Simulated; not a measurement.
# Electron bands of YCl₃ monolayer in an electric field

YCl₃ monolayer; a = 6.861 Å in the plane. Calculated with the PBE functional (a plane-wave cutoff of 420 eV and 6 × 6 × 1 k-points). The field stands at right angles to the layer. Each panel has its zero at its own valence-band top.

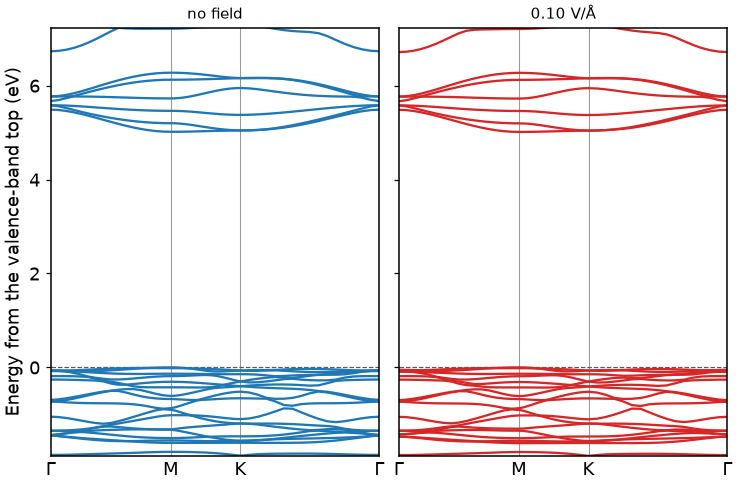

```
   field  gap on the path (eV)  smallest vertical gap (eV)  valence top  conduction bottom
no field                  5.02                        5.02            M                  M
0.10 V/Å                  5.01                        5.01            M                  M
```

The gap on this path changes by less than 0.01 eV. PBE as a rule gives too small a gap, so the measured one is probably larger.

Measured cost of the runs behind these results (PBE-D3(BJ), YCl3, 8 atoms, k-mesh 6×6×1, cutoff 420 eV), all on 2 threads of Intel Xeon at 2.50GHz (Skylake/Cascade Lake), shared host:

| run | wall time |
| --- | --- |
| SCF, bands and DOS | 73 s |
| SCF and bands | 68 s |
